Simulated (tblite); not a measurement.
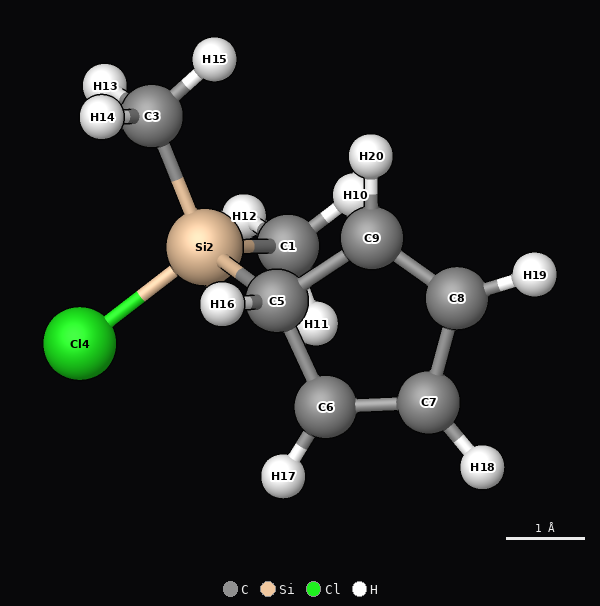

*The structure as given in the input (ball-and-stick view, seen at a tilt; atoms are numbered from 1 in the order of the input).*

# C7H11ClSi: geometry relaxation

The run: geometry relaxation of C7H11ClSi, SMILES C[Si](C)(Cl)C1C=CC=C1. Method and program: GFN2-xTB geometry optimisation, gas phase (tblite 0.8.0).

**Input**
```
{"job": {"xc": "GFN2-xTB", "basis": "xTB", "kind": "relax"}, "charge": 0, "multiplicity": 1}
C     -1.558000    -0.467300    -1.350000
Si    -1.170900    -0.221700     0.442400
C     -1.960800     1.315800     1.116700
Cl    -1.948800    -1.817900     1.484500
C      0.707700    -0.181100     0.761700
C      1.461700    -1.378200     0.218800
C      2.422700    -0.972700    -0.633100
C      2.407200     0.463100    -0.729700
C      1.436900     0.948500     0.052000
H     -1.177700     0.360400    -1.945300
H     -1.136800    -1.395600    -1.733500
H     -2.652300    -0.510800    -1.505800
H     -3.062200     1.278500     1.005100
H     -1.746100     1.450500     2.174500
H     -1.612100     2.214000     0.584400
H      0.879700    -0.095000     1.846300
H      1.276900    -2.401200     0.506100
H      3.120100    -1.618100    -1.150400
H      3.084900     1.034400    -1.335800
H      1.222800     2.005100     0.187900
```

The first line tells a small driver script what to run in tblite; the rest is the geometry in Å.

Launch command:
```bash
OMP_NUM_THREADS=1 python <driver script> task.json out
```

**What the program printed**
```
step      E/eV     max force
  0    -731.01812    1.428
  1    -731.09920    0.563
  2    -731.11334    0.352
  3    -731.12136    0.215
  4    -731.12965    0.206
  5    -731.13596    0.155
  6    -731.13981    0.134
  7    -731.14281    0.126
  8    -731.14431    0.110
  9    -731.14535    0.096
 10    -731.14647    0.100
 11    -731.14767    0.107
 12    -731.14888    0.090
 13    -731.15008    0.069
 14    -731.15120    0.069
 15    -731.15225    0.090
 16    -731.15325    0.102
 17    -731.15428    0.078
 18    -731.15534    0.062
 19    -731.15624    0.066
 20    -731.15691    0.064
 21    -731.15745    0.051
 22    -731.15799    0.054
 23    -731.15864    0.071
 24    -731.15946    0.102
 25    -731.16044    0.113
 26    -731.16151    0.091
 27    -731.16253    0.066
 28    -731.16349    0.094
 29    -731.16460    0.124
 30    -731.16586    0.112
 31    -731.16700    0.071
 32    -731.16782    0.064
 33    -731.16841    0.082
 34    -731.16887    0.075
 35    -731.16928    0.047
 36    -731.16961    0.046
 37    -731.16993    0.057
 38    -731.17037    0.084
 39    -731.17098    0.097
 40    -731.17163    0.079
 41    -731.17214    0.049
 42    -731.17253    0.052
 43    -731.17296    0.059
 44    -731.17350    0.074
 45    -731.17400    0.059
 46    -731.17433    0.033
 47    -731.17458    0.048
 48    -731.17489    0.058
 49    -731.17526    0.061
 50    -731.17557    0.049
 51    -731.17574    0.027
 52    -731.17583    0.020
 53    -731.17591    0.025
 54    -731.17599    0.024
 55    -731.17605    0.016
 56    -731.17608    0.012
 57    -731.17611    0.014
 58    -731.17614    0.015
 59    -731.17616    0.010
 60    -731.17618    0.010
 61    -731.17618    0.007
 62    -731.17619    0.007
 63    -731.17620    0.006
 64    -731.17620    0.006
 65    -731.17621    0.006
 66    -731.17622    0.007
 67    -731.17623    0.009
 68    -731.17624    0.009
 69    -731.17625    0.010
 70    -731.17626    0.006
 71    -731.17627    0.005
 72    -731.17627    0.004
 73    -731.17627    0.004
 74    -731.17628    0.006
 75    -731.17628    0.008
 76    -731.17629    0.010
 77    -731.17630    0.009
 78    -731.17631    0.006
 79    -731.17631    0.006
 80    -731.17632    0.006
 81    -731.17632    0.007
 82    -731.17633    0.007
 83    -731.17633    0.006
 84    -731.17633    0.006
 85    -731.17634    0.003
 86    -731.17634    0.002
```

**Trajectory as extended XYZ (Å, eV, eV/Å), 11 of the 12 frames kept, from step=0 to step=86**
```
20
Properties=species:S:1:pos:R:3:forces:R:3 step=0 energy=-731.01812
C    -1.5580   -0.4673   -1.3500   -0.7220  -0.1280  -1.0820
Si   -1.1709   -0.2217    0.4424    0.4020  -0.8800   0.7300
C    -1.9608    1.3158    1.1167   -0.8380   1.1520   0.1050
Cl   -1.9488   -1.8179    1.4845    0.0970   0.0900  -0.0540
C     0.7077   -0.1811    0.7617    1.3140   0.0780  -0.4280
C     1.4617   -1.3782    0.2188   -0.0300   0.3800   0.1230
C     2.4227   -0.9727   -0.6331   -0.1420  -0.2700   0.1440
C     2.4072    0.4631   -0.7297   -0.0180  -0.1900  -0.0670
C     1.4369    0.9485    0.0520   -0.5020   0.0670   0.4920
H    -1.1777    0.3604   -1.9453   -0.0130  -0.1440  -0.0570
H    -1.1368   -1.3956   -1.7335   -0.0290   0.1370  -0.0440
H    -2.6523   -0.5108   -1.5058    0.5560  -0.0010  -0.0030
H    -3.0622    1.2785    1.0051    0.6170   0.0630   0.0930
H    -1.7461    1.4505    2.1745   -0.0510   0.0630  -0.0510
H    -1.6121    2.2140    0.5844   -0.1720  -0.3350   0.2670
H     0.8797   -0.0950    1.8463   -0.1080  -0.0510  -0.2810
H     1.2769   -2.4012    0.5061   -0.1550   0.2060   0.0390
H     3.1201   -1.6181   -1.1504   -0.1340   0.1580   0.0490
H     3.0849    1.0344   -1.3358    0.0340   0.0290  -0.0540
H     1.2228    2.0051    0.1879   -0.1090  -0.4240   0.0790
20
Properties=species:S:1:pos:R:3:forces:R:3 step=7 energy=-731.14281
C    -1.5653   -0.4737   -1.3769   -0.0040  -0.0190  -0.1000
Si   -1.1476   -0.2468    0.4591   -0.0770   0.0070  -0.0100
C    -1.9666    1.3360    1.1299   -0.0380   0.0830   0.0310
Cl   -1.9306   -1.8306    1.4969    0.1030   0.0530  -0.0300
C     0.7544   -0.1814    0.7557    0.0510   0.0020   0.0540
C     1.4819   -1.3688    0.2359   -0.1110  -0.0570   0.0160
C     2.4242   -0.9775   -0.6356    0.0200  -0.0340  -0.0040
C     2.4033    0.4578   -0.7384    0.0160   0.0280   0.0150
C     1.4439    0.9415    0.0657   -0.1080   0.0340   0.0400
H    -1.1786    0.3461   -1.9734    0.0150   0.0080  -0.0050
H    -1.1409   -1.3922   -1.7700    0.0120  -0.0200  -0.0130
H    -2.6407   -0.5158   -1.5302    0.0260  -0.0040   0.0070
H    -3.0467    1.2937    1.0143    0.0290  -0.0400   0.0010
H    -1.7626    1.4842    2.1869    0.0160  -0.0040  -0.0100
H    -1.6243    2.2198    0.6001    0.0330  -0.0190   0.0080
H     0.8782   -0.0999    1.8380    0.0110   0.0030   0.0400
H     1.2381   -2.3723    0.5304    0.0310  -0.0210   0.0300
H     3.1125   -1.6122   -1.1642   -0.0100  -0.0040  -0.0410
H     3.0792    1.0307   -1.3478   -0.0220  -0.0030  -0.0490
H     1.1833    1.9721    0.2207    0.0060   0.0070   0.0200
20
Properties=species:S:1:pos:R:3:forces:R:3 step=15 energy=-731.15225
C    -1.5543   -0.4762   -1.3977    0.0060   0.0120  -0.0140
Si   -1.1404   -0.2304    0.4422   -0.0680  -0.0520   0.0290
C    -1.9624    1.3453    1.1328    0.0040   0.0130  -0.0130
Cl   -1.8711   -1.8238    1.4945   -0.0020  -0.0120  -0.0080
C     0.7534   -0.1832    0.7738    0.0480   0.0050   0.0430
C     1.4692   -1.3741    0.2463    0.0160   0.0080   0.0110
C     2.4048   -0.9799   -0.6326   -0.0290  -0.0140  -0.0160
C     2.3836    0.4549   -0.7336   -0.0200   0.0230  -0.0390
C     1.4347    0.9401    0.0821   -0.0190   0.0150   0.0160
H    -1.1688    0.3427   -1.9967    0.0080  -0.0040  -0.0130
H    -1.1321   -1.3977   -1.7895    0.0240   0.0180   0.0370
H    -2.6300   -0.5209   -1.5488    0.0230   0.0100   0.0060
H    -3.0421    1.2918    1.0194    0.0360   0.0210  -0.0100
H    -1.7562    1.4914    2.1904    0.0200  -0.0430  -0.0360
H    -1.6159    2.2293    0.6064   -0.0320   0.0040   0.0010
H     0.8779   -0.1048    1.8556   -0.0430  -0.0070   0.0430
H     1.2425   -2.3776    0.5541   -0.0090  -0.0100   0.0120
H     3.0852   -1.6051   -1.1805    0.0050  -0.0570  -0.0220
H     3.0436    1.0201   -1.3654    0.0140   0.0430  -0.0390
H     1.1733    1.9689    0.2441    0.0170   0.0270   0.0090
20
Properties=species:S:1:pos:R:3:forces:R:3 step=23 energy=-731.15864
C    -1.5356   -0.4724   -1.4087    0.0160  -0.0050   0.0150
Si   -1.1326   -0.2295    0.4349   -0.0550  -0.0250   0.0160
C    -1.9549    1.3483    1.1236    0.0090  -0.0180   0.0010
Cl   -1.8389   -1.8372    1.4901   -0.0220   0.0460  -0.0490
C     0.7593   -0.1803    0.8013    0.0070   0.0090  -0.0060
C     1.4666   -1.3702    0.2637    0.0000   0.0010   0.0260
C     2.3776   -0.9805   -0.6438   -0.0310  -0.0110   0.0120
C     2.3549    0.4549   -0.7462   -0.0160   0.0100  -0.0030
C     1.4314    0.9413    0.0995    0.0030   0.0130   0.0360
H    -1.1496    0.3416   -2.0152    0.0140  -0.0180   0.0360
H    -1.1051   -1.3967   -1.7843   -0.0050   0.0180  -0.0070
H    -2.6111   -0.5198   -1.5642    0.0460  -0.0090   0.0030
H    -3.0357    1.3000    1.0175    0.0440  -0.0050   0.0120
H    -1.7341    1.4739    2.1809   -0.0250   0.0200  -0.0280
H    -1.6151    2.2405    0.6052    0.0010  -0.0480   0.0130
H     0.8517   -0.1095    1.8878    0.0210   0.0170  -0.0360
H     1.2471   -2.3726    0.5800   -0.0030  -0.0150   0.0100
H     3.0409   -1.6174   -1.2012   -0.0080   0.0040  -0.0300
H     2.9969    1.0247   -1.3940   -0.0040   0.0020  -0.0250
H     1.1812    1.9717    0.2702    0.0090   0.0160   0.0040
20
Properties=species:S:1:pos:R:3:forces:R:3 step=31 energy=-731.16700
C    -1.4839   -0.4776   -1.4114    0.0150  -0.0010  -0.0040
Si   -1.1176   -0.2427    0.4395   -0.0250   0.0480  -0.0180
C    -1.9380    1.3366    1.1199   -0.0200   0.0270   0.0080
Cl   -1.8645   -1.8493    1.4479   -0.0240  -0.0420   0.0330
C     0.7697   -0.1681    0.8413    0.0000   0.0050   0.0310
C     1.4581   -1.3640    0.2952   -0.0230   0.0460   0.0000
C     2.3176   -0.9791   -0.6648   -0.0220  -0.0100   0.0110
C     2.3000    0.4564   -0.7686   -0.0240  -0.0030   0.0060
C     1.4276    0.9532    0.1260   -0.0420  -0.0420   0.0080
H    -1.0840    0.3433   -1.9994   -0.0160  -0.0300   0.0060
H    -1.0476   -1.3987   -1.7892    0.0110   0.0300   0.0120
H    -2.5567   -0.5276   -1.5865    0.0620   0.0220  -0.0040
H    -3.0189    1.2958    1.0173    0.0240  -0.0160  -0.0160
H    -1.7199    1.4760    2.1759    0.0050   0.0080  -0.0260
H    -1.5913    2.2184    0.5891   -0.0120  -0.0140   0.0250
H     0.8410   -0.0874    1.9263    0.0500  -0.0050   0.0100
H     1.2466   -2.3631    0.6336    0.0290   0.0480  -0.0440
H     2.9440   -1.6184   -1.2610    0.0040  -0.0050  -0.0120
H     2.9074    1.0193   -1.4554    0.0090  -0.0060   0.0080
H     1.2051    1.9877    0.3211   -0.0020  -0.0620  -0.0330
20
Properties=species:S:1:pos:R:3:forces:R:3 step=46 energy=-731.17433
C    -1.4009   -0.4680   -1.3988    0.0100  -0.0060   0.0110
Si   -1.1076   -0.2402    0.4647    0.0120  -0.0130   0.0160
C    -1.9375    1.3419    1.1198   -0.0190  -0.0010   0.0010
Cl   -1.8930   -1.8511    1.4393   -0.0070  -0.0100   0.0280
C     0.7768   -0.1741    0.8832   -0.0130  -0.0060  -0.0100
C     1.4435   -1.3658    0.3084   -0.0070  -0.0130  -0.0060
C     2.2548   -0.9839   -0.6934    0.0040   0.0020  -0.0060
C     2.2311    0.4505   -0.7964   -0.0030   0.0040  -0.0030
C     1.3981    0.9442    0.1362    0.0030   0.0090   0.0050
H    -0.9794    0.3536   -1.9688   -0.0110  -0.0020  -0.0010
H    -0.9436   -1.3853   -1.7576    0.0120  -0.0030  -0.0080
H    -2.4636   -0.5227   -1.6178    0.0130   0.0180  -0.0210
H    -3.0153    1.2898    1.0071   -0.0310  -0.0090  -0.0060
H    -1.7290    1.4935    2.1749    0.0080   0.0280  -0.0010
H    -1.5947    2.2175    0.5785    0.0090   0.0140   0.0250
H     0.8818   -0.0911    1.9645   -0.0240  -0.0060  -0.0090
H     1.2504   -2.3653    0.6506    0.0070  -0.0190   0.0010
H     2.8442   -1.6272   -1.3225    0.0190   0.0110   0.0030
H     2.8098    1.0187   -1.5030   -0.0020  -0.0160  -0.0250
H     1.1692    1.9757    0.3279    0.0190   0.0200   0.0070
20
Properties=species:S:1:pos:R:3:forces:R:3 step=54 energy=-731.17599
C    -1.3812   -0.4658   -1.3928   -0.0010   0.0020   0.0060
Si   -1.1119   -0.2393    0.4744    0.0170  -0.0140   0.0100
C    -1.9458    1.3451    1.1228   -0.0020  -0.0020   0.0000
Cl   -1.8986   -1.8467    1.4571    0.0020   0.0120   0.0050
C     0.7755   -0.1793    0.8829   -0.0180  -0.0040  -0.0020
C     1.4407   -1.3707    0.3042   -0.0020   0.0000  -0.0030
C     2.2468   -0.9860   -0.7010    0.0070   0.0000  -0.0040
C     2.2186    0.4478   -0.8050   -0.0010   0.0030  -0.0030
C     1.3933    0.9411    0.1350   -0.0010  -0.0030  -0.0010
H    -0.9518    0.3585   -1.9528    0.0020   0.0020  -0.0040
H    -0.9155   -1.3807   -1.7472   -0.0010  -0.0010  -0.0050
H    -2.4391   -0.5178   -1.6317   -0.0050  -0.0010  -0.0150
H    -3.0234    1.2895    1.0058   -0.0160  -0.0010  -0.0010
H    -1.7403    1.5060    2.1770    0.0000  -0.0060   0.0130
H    -1.6015    2.2208    0.5827    0.0020   0.0080  -0.0090
H     0.8774   -0.1013    1.9645    0.0110   0.0040  -0.0010
H     1.2546   -2.3718    0.6466   -0.0020   0.0010   0.0040
H     2.8410   -1.6235   -1.3314    0.0000  -0.0090   0.0030
H     2.7887    1.0116   -1.5221    0.0000   0.0060  -0.0020
H     1.1675    1.9734    0.3282    0.0090   0.0030   0.0090
20
Properties=species:S:1:pos:R:3:forces:R:3 step=62 energy=-731.17619
C    -1.3807   -0.4654   -1.3923    0.0010  -0.0010  -0.0020
Si   -1.1131   -0.2393    0.4758    0.0050  -0.0050  -0.0020
C    -1.9487    1.3449    1.1234   -0.0010  -0.0020  -0.0010
Cl   -1.8995   -1.8425    1.4643    0.0000   0.0030   0.0030
C     0.7748   -0.1800    0.8812   -0.0040   0.0010   0.0010
C     1.4402   -1.3713    0.3021   -0.0010   0.0010   0.0020
C     2.2472   -0.9866   -0.7024    0.0000   0.0000  -0.0020
C     2.2183    0.4475   -0.8067    0.0020   0.0000   0.0010
C     1.3932    0.9404    0.1335    0.0020   0.0000   0.0030
H    -0.9489    0.3590   -1.9506    0.0020   0.0020  -0.0010
H    -0.9141   -1.3798   -1.7469    0.0010  -0.0030   0.0000
H    -2.4375   -0.5171   -1.6374   -0.0020   0.0020   0.0030
H    -3.0266    1.2892    1.0060   -0.0030  -0.0030  -0.0010
H    -1.7437    1.5046    2.1781   -0.0010   0.0000   0.0020
H    -1.6041    2.2205    0.5829   -0.0020   0.0030   0.0020
H     0.8814   -0.1014    1.9624    0.0000   0.0010   0.0010
H     1.2548   -2.3721    0.6458   -0.0020   0.0010  -0.0010
H     2.8429   -1.6257   -1.3299   -0.0020   0.0000  -0.0030
H     2.7876    1.0128   -1.5234    0.0040  -0.0020  -0.0010
H     1.1715    1.9728    0.3310    0.0010   0.0010  -0.0020
20
Properties=species:S:1:pos:R:3:forces:R:3 step=70 energy=-731.17626
C    -1.3799   -0.4655   -1.3926    0.0000   0.0000   0.0020
Si   -1.1119   -0.2387    0.4754    0.0020  -0.0020   0.0020
C    -1.9512    1.3435    1.1230   -0.0010   0.0010   0.0010
Cl   -1.8992   -1.8375    1.4706    0.0030  -0.0010  -0.0030
C     0.7758   -0.1788    0.8809   -0.0020   0.0020  -0.0030
C     1.4394   -1.3709    0.3011    0.0020   0.0000   0.0010
C     2.2470   -0.9869   -0.7033   -0.0010  -0.0010   0.0000
C     2.2208    0.4472   -0.8065    0.0020  -0.0020  -0.0020
C     1.3959    0.9409    0.1336    0.0030   0.0020  -0.0040
H    -0.9470    0.3587   -1.9505    0.0000  -0.0010  -0.0020
H    -0.9149   -1.3806   -1.7477    0.0000  -0.0010   0.0020
H    -2.4371   -0.5152   -1.6365    0.0000   0.0010  -0.0010
H    -3.0287    1.2852    1.0044   -0.0040  -0.0030  -0.0030
H    -1.7482    1.5010    2.1784   -0.0010   0.0030   0.0050
H    -1.6086    2.2215    0.5853    0.0020   0.0030  -0.0010
H     0.8827   -0.1002    1.9621   -0.0010  -0.0010   0.0000
H     1.2521   -2.3715    0.6443   -0.0010   0.0000  -0.0010
H     2.8409   -1.6263   -1.3324   -0.0020   0.0000   0.0020
H     2.7921    1.0111   -1.5229   -0.0020   0.0010   0.0020
H     1.1749    1.9737    0.3302    0.0020   0.0000   0.0020
20
Properties=species:S:1:pos:R:3:forces:R:3 step=78 energy=-731.17631
C    -1.3785   -0.4652   -1.3918    0.0000   0.0000   0.0020
Si   -1.1107   -0.2370    0.4761    0.0020  -0.0030   0.0010
C    -1.9536    1.3431    1.1239   -0.0010   0.0000  -0.0020
Cl   -1.8958   -1.8373    1.4708    0.0020  -0.0020  -0.0020
C     0.7769   -0.1771    0.8808    0.0000   0.0000   0.0000
C     1.4385   -1.3701    0.3009   -0.0020  -0.0010  -0.0050
C     2.2452   -0.9876   -0.7048    0.0010   0.0010   0.0000
C     2.2218    0.4467   -0.8076    0.0010  -0.0010   0.0020
C     1.3984    0.9417    0.1332    0.0040   0.0000   0.0000
H    -0.9438    0.3571   -1.9511    0.0000  -0.0010   0.0000
H    -0.9151   -1.3818   -1.7451   -0.0010   0.0000   0.0010
H    -2.4357   -0.5132   -1.6359    0.0000   0.0000  -0.0010
H    -3.0305    1.2809    1.0014   -0.0040   0.0040   0.0020
H    -1.7542    1.5010    2.1801   -0.0020  -0.0010   0.0000
H    -1.6118    2.2223    0.5875    0.0000   0.0020  -0.0010
H     0.8834   -0.0988    1.9619    0.0030   0.0010   0.0030
H     1.2492   -2.3707    0.6430    0.0000   0.0010   0.0020
H     2.8367   -1.6288   -1.3344    0.0000   0.0030   0.0000
H     2.7939    1.0108   -1.5231   -0.0020  -0.0040  -0.0010
H     1.1805    1.9749    0.3311   -0.0010   0.0000   0.0000
20
Properties=species:S:1:pos:R:3:forces:R:3 step=86 energy=-731.17634
C    -1.3780   -0.4650   -1.3909    0.0000   0.0000   0.0000
Si   -1.1101   -0.2359    0.4768   -0.0010  -0.0010   0.0000
C    -1.9560    1.3431    1.1240    0.0000  -0.0010   0.0000
Cl   -1.8921   -1.8387    1.4698    0.0000   0.0000   0.0000
C     0.7778   -0.1759    0.8809    0.0000  -0.0010  -0.0010
C     1.4373   -1.3698    0.3001    0.0020   0.0000  -0.0010
C     2.2443   -0.9881   -0.7056    0.0020   0.0010   0.0010
C     2.2229    0.4462   -0.8077   -0.0010   0.0000  -0.0010
C     1.4007    0.9422    0.1335    0.0000   0.0000  -0.0020
H    -0.9418    0.3558   -1.9512    0.0010   0.0000   0.0010
H    -0.9161   -1.3829   -1.7430    0.0000   0.0000   0.0000
H    -2.4352   -0.5117   -1.6357    0.0000   0.0010   0.0010
H    -3.0329    1.2806    1.0000   -0.0010   0.0010  -0.0010
H    -1.7588    1.5002    2.1807    0.0010   0.0000   0.0000
H    -1.6141    2.2231    0.5889    0.0010   0.0000   0.0010
H     0.8856   -0.0979    1.9620    0.0000   0.0000   0.0010
H     1.2470   -2.3702    0.6424   -0.0010   0.0000   0.0010
H     2.8352   -1.6292   -1.3357   -0.0010   0.0000   0.0010
H     2.7953    1.0091   -1.5240   -0.0010  -0.0010   0.0010
H     1.1839    1.9756    0.3317    0.0000   0.0000   0.0000
```

**Summary**

```json
{"quantity": "outcome", "value": "converged"}
{"quantity": "total energy", "value": "−731.1763 eV"}
{"quantity": "hardware", "value": "1 CPU thread, shared host"}
{"quantity": "wall time", "value": "0.76 s"}
{"quantity": "peak memory", "value": "0.18 GiB"}
```

Hardware: one thread of Arm Neoverse V2. The machine was shared with other jobs.
